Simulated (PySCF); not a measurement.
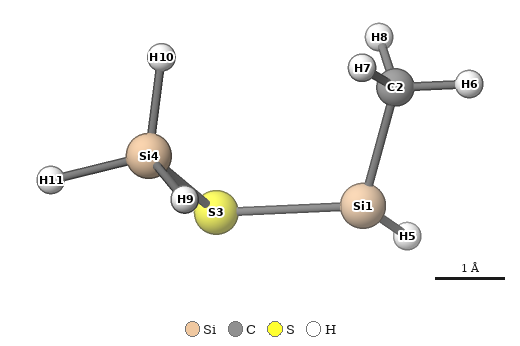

**Figure 1.** The structure as given in the input (ball-and-stick view, seen at a tilt; atoms are numbered from 1 in the order of the input).

CH7SSi2: geometry relaxation

System: CH7SSi2, multiplicity 2, SMILES C[SiH]S[SiH3].
Method: PBE0-D3(BJ)/def2-SVP geometry optimisation, gas phase (PySCF 2.14.0).

Log
```
step   0  E = -1018.73061929  max force = 0.025464
step   1  E = -1018.73697178  max force = 0.006503
step   2  E = -1018.73736373  max force = 0.001599
step   3  E = -1018.73742384  max force = 0.000436
step   4  E = -1018.73744158  max force = 0.000531
step   5  E = -1018.73745351  max force = 0.000314
optimisation converged
```

Trajectory as extended XYZ (Å, eV, eV/Å), 6 frames, from step=0 to step=5
```
11
Properties=species:S:1:pos:R:3:forces:R:3 step=0 energy=-27721.07213
Si    0.7157    0.6412    1.2848   -1.1707   0.1645  -1.3094
C     1.6779   -0.5347    0.1818    0.1932   0.6015   0.3556
S    -1.4601    0.2997    1.1095    0.7469   0.1273   0.6441
Si   -1.7879    0.3537   -0.9889   -0.8803  -0.1673   1.0091
H     0.9276    0.4720    2.6971    0.3357  -0.2264   1.1121
H     2.7450   -0.4158    0.3587    0.4785   0.0992   0.1000
H     1.5100   -0.3600   -0.8735   -0.2075   0.1826  -0.5677
H     1.4257   -1.5553    0.4013   -0.3187  -0.9668   0.2206
H    -1.1402    1.5204   -1.5195    0.4636   0.8563  -0.6787
H    -1.3044   -0.8768   -1.5731    0.3140  -0.7026  -0.6290
H    -3.2764    0.4270   -1.0680    0.0454   0.0316  -0.2567
11
Properties=species:S:1:pos:R:3:forces:R:3 step=1 energy=-27721.24499
Si    0.7179    0.5779    1.2144    0.3344   0.0188   0.1784
C     1.6006   -0.7450    0.2122   -0.0661  -0.0431  -0.2456
S    -1.4194    0.4977    1.1835   -0.2006  -0.0746  -0.1554
Si   -1.7533    0.5603   -0.9433   -0.0653  -0.0357   0.0074
H     1.0642    0.4027    2.6576   -0.0064   0.0738   0.0896
H     2.6858   -0.6616    0.3759    0.0176   0.0347   0.0356
H     1.4156   -0.6192   -0.8660    0.0190  -0.0458   0.0055
H     1.2829   -1.7600    0.5021   -0.0432   0.0290   0.0346
H    -1.0790    1.7294   -1.5724    0.0344   0.0951   0.0190
H    -1.2520   -0.6663   -1.6295   -0.0018  -0.0609   0.0397
H    -3.2281    0.6567   -1.1196   -0.0219   0.0085  -0.0088
11
Properties=species:S:1:pos:R:3:forces:R:3 step=2 energy=-27721.25566
Si    0.7311    0.5775    1.2273    0.0822   0.0316   0.0514
C     1.5986   -0.7453    0.2050   -0.0150  -0.0087  -0.0710
S    -1.4194    0.4787    1.1742   -0.0309  -0.0450  -0.0482
Si   -1.7554    0.5571   -0.9496    0.0097  -0.0027   0.0098
H     1.0711    0.4263    2.6788   -0.0140   0.0115  -0.0044
H     2.6848   -0.6674    0.3702    0.0033  -0.0046   0.0084
H     1.4125   -0.6227   -0.8730   -0.0062   0.0023   0.0203
H     1.2699   -1.7548    0.5010   -0.0157   0.0097   0.0212
H    -1.0753    1.7393   -1.5578   -0.0048   0.0107   0.0071
H    -1.2518   -0.6728   -1.6319   -0.0143  -0.0098   0.0089
H    -3.2309    0.6567   -1.1294    0.0056   0.0049  -0.0035
11
Properties=species:S:1:pos:R:3:forces:R:3 step=3 energy=-27721.25729
Si    0.7385    0.5831    1.2314   -0.0140   0.0186   0.0038
C     1.5950   -0.7422    0.2030    0.0224   0.0014   0.0027
S    -1.4144    0.4614    1.1701    0.0067  -0.0173  -0.0056
Si   -1.7509    0.5528   -0.9516    0.0145   0.0039   0.0107
H     1.0734    0.4356    2.6842   -0.0025  -0.0016  -0.0052
H     2.6824   -0.6732    0.3653   -0.0023  -0.0150  -0.0089
H     1.4034   -0.6191   -0.8732   -0.0066   0.0071   0.0027
H     1.2565   -1.7468    0.5051   -0.0064   0.0052   0.0078
H    -1.0708    1.7409   -1.5497   -0.0029  -0.0077  -0.0011
H    -1.2519   -0.6765   -1.6385   -0.0081   0.0019  -0.0033
H    -3.2260    0.6565   -1.1310   -0.0009   0.0036  -0.0035
11
Properties=species:S:1:pos:R:3:forces:R:3 step=4 energy=-27721.25778
Si    0.7400    0.5866    1.2332   -0.0273   0.0067  -0.0094
C     1.5955   -0.7387    0.2033    0.0220   0.0064   0.0197
S    -1.4125    0.4488    1.1685    0.0118  -0.0058   0.0057
Si   -1.7491    0.5494   -0.9523    0.0018   0.0036   0.0045
H     1.0730    0.4394    2.6863    0.0015  -0.0024  -0.0012
H     2.6837   -0.6756    0.3616   -0.0029  -0.0088  -0.0086
H     1.3992   -0.6152   -0.8719   -0.0044   0.0030  -0.0037
H     1.2523   -1.7407    0.5087   -0.0032   0.0001  -0.0001
H    -1.0636    1.7362   -1.5463    0.0031  -0.0067  -0.0022
H    -1.2597   -0.6805   -1.6446   -0.0024   0.0016  -0.0037
H    -3.2236    0.6629   -1.1314    0.0001   0.0024  -0.0010
11
Properties=species:S:1:pos:R:3:forces:R:3 step=5 energy=-27721.25810
Si    0.7382    0.5887    1.2349   -0.0151  -0.0002  -0.0097
C     1.5972   -0.7338    0.2037    0.0059   0.0050   0.0161
S    -1.4129    0.4361    1.1681    0.0068  -0.0002   0.0088
Si   -1.7481    0.5451   -0.9522   -0.0065   0.0014  -0.0034
H     1.0709    0.4413    2.6879    0.0025  -0.0012   0.0013
H     2.6860   -0.6738    0.3574   -0.0011   0.0009  -0.0027
H     1.3961   -0.6095   -0.8706   -0.0009  -0.0015  -0.0044
H     1.2521   -1.7347    0.5105    0.0006  -0.0031  -0.0048
H    -1.0490    1.7250   -1.5437    0.0065  -0.0027  -0.0008
H    -1.2740   -0.6883   -1.6489    0.0006  -0.0002  -0.0010
H    -3.2212    0.6764   -1.1321    0.0006   0.0017   0.0006
```

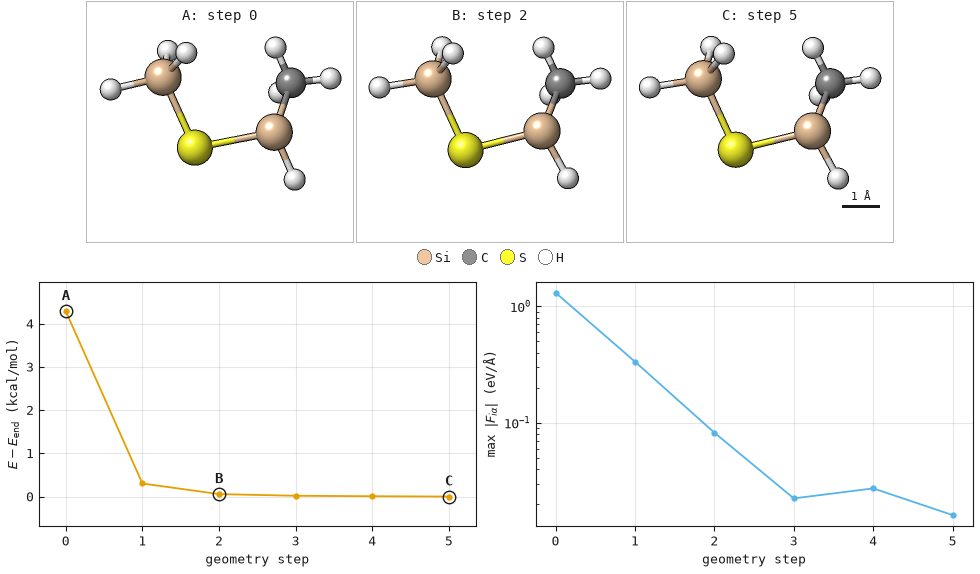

**Figure 2.** Frames of the relaxation (ball-and-stick view, seen at a tilt) above the curves, on which the letters mark them (steps are counted from 0).

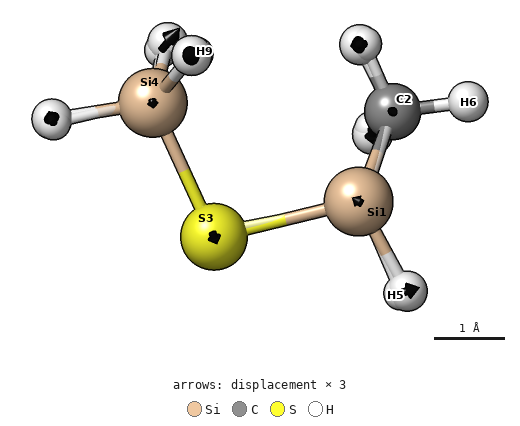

**Figure 3.** Start (faint) and end (solid) with the displacements as black arrows, magnified 3 times (ball-and-stick view, seen at a tilt). The two geometries are laid on each other by the best rigid fit. After 5 geometry steps the energy has fallen by 4.29 kcal/mol. The largest force component goes from 1.3 to 0.016 eV/Å. The atom that moves furthest after the best rigid fit is H10 (0.16 Å). By element the largest moves are H 0.16 Å, S 0.07 Å, Si 0.06 Å, C 0.04 Å. Among the contacts that change: Si1–H5 1.438 → 1.498 Å, Si4–H9 1.436 → 1.494 Å, Si1–S3 2.209 → 2.158 Å, Si4–H10 1.445 → 1.494 Å. Among the angles that change: H9–Si4–H10 113.0° → 108.6°, C2–Si1–H5 115.3° → 111.1°, S3–Si4–H11 102.0° → 106.1°. (Atoms are counted from 1 in the order of the input.)

This output came from the following input.

Input
```
{"job": {"xc": "PBE0", "basis": "def2-SVP", "d3": "d3bj", "grid": 2, "kind": "geom", "shake": 0.01}, "charge": 0, "multiplicity": 2}
Si     0.715647     0.641203     1.284812
C      1.677904    -0.534744     0.181759
S     -1.460061     0.299654     1.109535
Si    -1.787946     0.353709    -0.988861
H      0.927597     0.471992     2.697125
H      2.745010    -0.415783     0.358726
H      1.509980    -0.359972    -0.873532
H      1.425645    -1.555270     0.401255
H     -1.140245     1.520439    -1.519482
H     -1.304412    -0.876769    -1.573054
H     -3.276432     0.427041    -1.067985
```

The first line tells a small driver script what to run in PySCF; the rest is the geometry in Å.

Launch command:
```bash
OMP_NUM_THREADS=1 python <driver script> task.json out
```

Results in brief

- outcome: converged
- total energy: −1018.737454 hartree
- ⟨S²⟩: 0.752
- dipole moment: 1.77 D
- point group: C1
- hardware: 1 CPU thread, shared host
- wall time: 33 s
- peak memory: 0.55 GiB

Hardware used: one thread of Intel Xeon 6975P-C. The machine was shared with other jobs.
